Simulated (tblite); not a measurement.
**Saddle-point search, with input and output: CH₇GeN**

The run: saddle-point search of CH₇GeN (GeH3(NHMe)), SMILES [H][Ge]([H])([H])[NH]C. Method and program: GFN2-xTB saddle search (eigenvector following) and harmonic vibrations, gas phase (tblite 0.8.0).

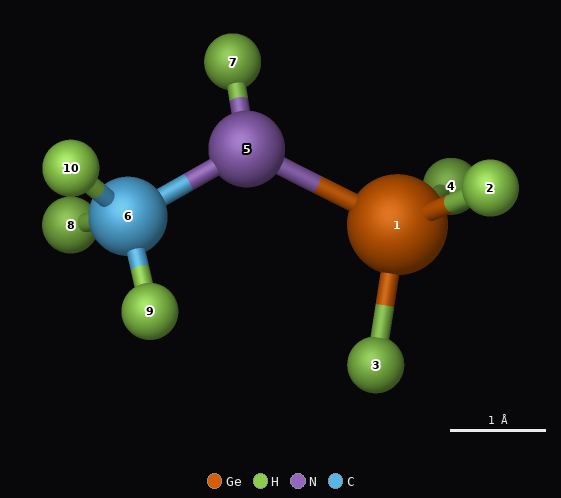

Figure 1. The structure as given in the input (ball-and-stick view, seen at a tilt; atoms are numbered from 1 in the order of the input). Sticks mark near contacts. Bond lengths as drawn: C–H 1.09 to 1.10 Å, C–N 1.45 Å, Ge–H 1.49 to 1.50 Å, Ge–N 1.81 Å and H–N 1.01 Å.

### The input
```
{"job": {"xc": "GFN2-xTB", "basis": "xTB", "kind": "saddle"}, "charge": 0, "multiplicity": 1}
Ge     0.482763     1.043635     0.902812
H      1.327424     0.665118     2.085932
H      1.370392     1.495285    -0.210248
H     -0.453717     2.142652     1.315709
N     -0.406977    -0.413932     0.316458
C     -0.288692    -0.969735    -1.019953
H     -1.309963    -0.601990     0.724164
H     -1.069490    -0.621550    -1.704229
H      0.677729    -0.677892    -1.427495
H     -0.329469    -2.061591    -0.983149
```

The first line tells a small driver script what to run in tblite; the rest is the geometry in Å.

Machine: 1 CPU thread, shared host.

Launched with:
```bash
OMP_NUM_THREADS=1 python <driver script> task.json out
```

### What the program printed
```
step      E/eV     max force
  0    -286.78817   0.0520
  1    -286.78802   0.1217
  2    -286.78877   0.0328
  3    -286.78900   0.0564
  4    -286.79032   0.1483
  5    -286.78965   0.0114
  6    -286.79057   0.0206
  7    -286.79146   0.0315
  8    -286.79232   0.0305
  9    -286.79332   0.0403
 10    -286.79401   0.0507
 11    -286.79455   0.0307
 12    -286.79463   0.0119
 13    -286.79465   0.0078
 14    -286.79465   0.0030
lowest wavenumbers (cm-1): -171.7 108.2 256.2 339.4 543.3 552.3
```

### Trajectory as extended XYZ (Å, eV, eV/Å), 10 of the 12 frames kept, from step=0 to step=14
```
10
Properties=species:S:1:pos:R:3:forces:R:3 step=0 energy=-286.78817
Ge    0.4828    1.0436    0.9028   -0.0020   0.0040  -0.0070
H     1.3274    0.6651    2.0859   -0.0330  -0.0020   0.0150
H     1.3704    1.4953   -0.2102    0.0090   0.0140  -0.0030
H    -0.4537    2.1427    1.3157    0.0170   0.0190   0.0110
N    -0.4070   -0.4139    0.3165    0.0500   0.0080  -0.0120
C    -0.2887   -0.9697   -1.0200   -0.0060  -0.0050  -0.0010
H    -1.3100   -0.6020    0.7242   -0.0180  -0.0320  -0.0080
H    -1.0695   -0.6215   -1.7042   -0.0140   0.0060   0.0150
H     0.6777   -0.6779   -1.4275   -0.0030  -0.0150  -0.0230
H    -0.3295   -2.0616   -0.9831    0.0000   0.0040   0.0130
10
Properties=species:S:1:pos:R:3:forces:R:3 step=1 energy=-286.78802
Ge    0.4897    1.0488    0.9076   -0.0110  -0.0190   0.0110
H     1.3408    0.6159    2.0723   -0.0170   0.0040  -0.0080
H     1.3748    1.5230   -0.1990    0.0010   0.0040   0.0010
H    -0.4243    2.1437    1.3790    0.0130  -0.0130  -0.0060
N    -0.4519   -0.3492    0.2753    0.0090  -0.0130  -0.1040
C    -0.2885   -0.9803   -1.0235   -0.0400  -0.0260   0.0210
H    -1.3470   -0.5578    0.6888    0.0030  -0.0110   0.0030
H    -1.0906   -0.7168   -1.7264    0.0780  -0.0250   0.0900
H     0.6605   -0.6542   -1.4479   -0.0310  -0.0210  -0.0070
H    -0.2635   -2.0732   -0.9263   -0.0060   0.1200   0.0000
10
Properties=species:S:1:pos:R:3:forces:R:3 step=2 energy=-286.78877
Ge    0.4860    1.0484    0.9044    0.0040   0.0060  -0.0040
H     1.3250    0.6449    2.0845   -0.0130  -0.0010   0.0110
H     1.3760    1.5149   -0.2009    0.0060   0.0020   0.0000
H    -0.4417    2.1450    1.3419    0.0040   0.0120   0.0020
N    -0.4205   -0.3843    0.2947    0.0100   0.0040   0.0190
C    -0.2896   -0.9752   -1.0236    0.0080   0.0040  -0.0050
H    -1.3152   -0.5906    0.7120    0.0010  -0.0120  -0.0040
H    -1.0790   -0.6595   -1.7123   -0.0290   0.0080  -0.0130
H     0.6695   -0.6779   -1.4438    0.0050   0.0010  -0.0100
H    -0.3105   -2.0656   -0.9570    0.0030  -0.0240   0.0040
10
Properties=species:S:1:pos:R:3:forces:R:3 step=5 energy=-286.78965
Ge    0.4910    1.0497    0.9084    0.0020  -0.0010   0.0010
H     1.3157    0.6242    2.0930   -0.0030   0.0000   0.0040
H     1.3935    1.5129   -0.1878    0.0040  -0.0040   0.0010
H    -0.4246    2.1528    1.3551    0.0010   0.0030  -0.0030
N    -0.4423   -0.3476    0.2695   -0.0110   0.0030  -0.0010
C    -0.2929   -0.9766   -1.0284    0.0000   0.0010  -0.0010
H    -1.3196   -0.5843    0.7061    0.0090  -0.0020   0.0000
H    -1.1021   -0.7130   -1.7174   -0.0050  -0.0030   0.0010
H     0.6492   -0.6523   -1.4671   -0.0010   0.0030  -0.0040
H    -0.2680   -2.0659   -0.9314    0.0050   0.0000   0.0010
10
Properties=species:S:1:pos:R:3:forces:R:3 step=6 energy=-286.79057
Ge    0.4927    1.0491    0.9102    0.0030   0.0020   0.0010
H     1.2966    0.6263    2.1104   -0.0060   0.0010   0.0010
H     1.4113    1.4948   -0.1796    0.0030  -0.0040   0.0040
H    -0.4190    2.1646    1.3367    0.0040   0.0010  -0.0040
N    -0.4429   -0.3422    0.2648   -0.0190  -0.0040   0.0070
C    -0.2969   -0.9727   -1.0324    0.0000   0.0000  -0.0040
H    -1.3054   -0.6013    0.7184    0.0190   0.0020  -0.0070
H    -1.1186   -0.7238   -1.7123    0.0010  -0.0060   0.0050
H     0.6348   -0.6334   -1.4825   -0.0100   0.0020  -0.0010
H    -0.2526   -2.0614   -0.9337    0.0050   0.0070  -0.0010
10
Properties=species:S:1:pos:R:3:forces:R:3 step=7 energy=-286.79146
Ge    0.4946    1.0480    0.9121    0.0040   0.0030   0.0020
H     1.2799    0.6249    2.1250   -0.0070   0.0010  -0.0010
H     1.4282    1.4781   -0.1710    0.0010  -0.0040   0.0060
H    -0.4114    2.1749    1.3222    0.0050  -0.0010  -0.0040
N    -0.4467   -0.3342    0.2589   -0.0290  -0.0070   0.0100
C    -0.3005   -0.9695   -1.0356    0.0030  -0.0030  -0.0110
H    -1.2960   -0.6124    0.7262    0.0270   0.0050  -0.0110
H    -1.1353   -0.7410   -1.7072    0.0120  -0.0090   0.0120
H     0.6189   -0.6119   -1.4977   -0.0200  -0.0030   0.0030
H    -0.2317   -2.0571   -0.9329    0.0040   0.0190  -0.0040
10
Properties=species:S:1:pos:R:3:forces:R:3 step=8 energy=-286.79232
Ge    0.4965    1.0468    0.9138    0.0040   0.0030   0.0020
H     1.2626    0.6240    2.1392   -0.0060   0.0010  -0.0020
H     1.4447    1.4611   -0.1623    0.0010  -0.0040   0.0050
H    -0.4033    2.1852    1.3070    0.0050  -0.0010  -0.0040
N    -0.4508   -0.3268    0.2536   -0.0280  -0.0070   0.0100
C    -0.3040   -0.9661   -1.0386    0.0030  -0.0030  -0.0110
H    -1.2860   -0.6240    0.7342    0.0260   0.0050  -0.0110
H    -1.1509   -0.7578   -1.7014    0.0120  -0.0080   0.0110
H     0.6022   -0.5908   -1.5125   -0.0190  -0.0040   0.0030
H    -0.2111   -2.0517   -0.9330    0.0030   0.0180  -0.0040
10
Properties=species:S:1:pos:R:3:forces:R:3 step=11 energy=-286.79455
Ge    0.5033    1.0409    0.9194    0.0030   0.0040   0.0020
H     1.1850    0.6230    2.1949   -0.0030   0.0020  -0.0050
H     1.5129    1.3895   -0.1228   -0.0020  -0.0010   0.0040
H    -0.3660    2.2278    1.2363    0.0040  -0.0040  -0.0020
N    -0.4665   -0.3037    0.2377   -0.0250  -0.0110   0.0140
C    -0.3187   -0.9510   -1.0499    0.0030  -0.0020  -0.0080
H    -1.2396   -0.6753    0.7677    0.0230   0.0100  -0.0150
H    -1.2105   -0.8234   -1.6724    0.0110  -0.0040   0.0060
H     0.5279   -0.5043   -1.5697   -0.0130  -0.0060   0.0060
H    -0.1278   -2.0236   -0.9412   -0.0010   0.0130  -0.0030
10
Properties=species:S:1:pos:R:3:forces:R:3 step=12 energy=-286.79463
Ge    0.5042    1.0400    0.9199    0.0020   0.0020   0.0010
H     1.1746    0.6230    2.2013   -0.0010   0.0010  -0.0020
H     1.5217    1.3803   -0.1171   -0.0010   0.0000   0.0020
H    -0.3604    2.2329    1.2266    0.0020  -0.0020  -0.0010
N    -0.4687   -0.3014    0.2363   -0.0100  -0.0040   0.0050
C    -0.3206   -0.9490   -1.0510    0.0020  -0.0020  -0.0060
H    -1.2338   -0.6812    0.7712    0.0080   0.0030  -0.0050
H    -1.2177   -0.8326   -1.6678    0.0080  -0.0020   0.0040
H     0.5171   -0.4928   -1.5766   -0.0090  -0.0050   0.0040
H    -0.1164   -2.0192   -0.9429   -0.0020   0.0090  -0.0020
10
Properties=species:S:1:pos:R:3:forces:R:3 step=14 energy=-286.79465
Ge    0.5047    1.0394    0.9202    0.0000   0.0000   0.0000
H     1.1671    0.6233    2.2057    0.0000   0.0000   0.0000
H     1.5277    1.3739   -0.1130    0.0000   0.0000   0.0000
H    -0.3566    2.2365    1.2195    0.0000   0.0000   0.0000
N    -0.4702   -0.3001    0.2355    0.0020   0.0010  -0.0020
C    -0.3220   -0.9475   -1.0519    0.0000   0.0000   0.0000
H    -1.2290   -0.6863    0.7743   -0.0020  -0.0010   0.0010
H    -1.2222   -0.8381   -1.6648    0.0010   0.0000   0.0000
H     0.5097   -0.4853   -1.5811   -0.0010  -0.0010   0.0000
H    -0.1093   -2.0159   -0.9444    0.0000   0.0010   0.0000
```

### Results in brief

```csv
quantity,value
outcome,converged
total energy,−286.7947 eV
point group,Cs
wall time,1.1 s
peak memory,0.18 GiB
```

Hardware: one thread of Arm Neoverse V1. The machine was shared with other jobs.
